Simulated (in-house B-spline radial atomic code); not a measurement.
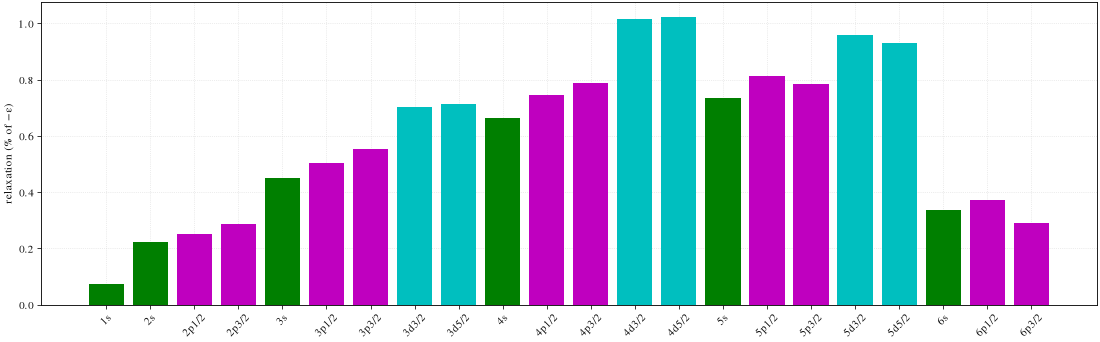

System: Md¹⁰⁺ (Z = 101, 91 electrons), configuration [Rn] 5f5 (open shells shared over both j by 2j + 1). Theory: Dirac-Hartree-Fock, average of configuration, Fermi nucleus, basis-set limit (computed with an in-house B-spline radial code). One electron is taken from each of the shells shown in turn, and the ion is relaxed; bars are coloured by l. The plot shows the relaxation energy, Koopmans' value −ε less the difference of self-consistent energies, as a share of −ε.

Q: Which hole relaxes most as a share of −ε, and what are the binding energies?

A: Among the shells shown the largest bar is that of 4d5/2. 1s: −ε = 146.9 keV, relaxed 146.8 keV, relaxation 110.1 eV (0.075 %); 2s: −ε = 28.82 keV, relaxed 28.75 keV, relaxation 63.9 eV (0.22 %); 2p1/2: −ε = 27.87 keV, relaxed 27.79 keV, relaxation 70.6 eV (0.25 %); 2p3/2: −ε = 21.70 keV, relaxed 21.64 keV, relaxation 62.2 eV (0.29 %); 3s: −ε = 7722 eV, relaxed 7687 eV, relaxation 34.8 eV (0.45 %); 3p1/2: −ε = 7286 eV, relaxed 7249 eV, relaxation 36.7 eV (0.50 %); 3p3/2: −ε = 5819 eV, relaxed 5787 eV, relaxation 32.1 eV (0.55 %); 3d3/2: −ε = 5147 eV, relaxed 5111 eV, relaxation 36.2 eV (0.70 %).

Cost: 23 timed runs behind this took 1.6 to 1.9 s of wall time each (median 1.7 s), on one thread (processor not recorded).
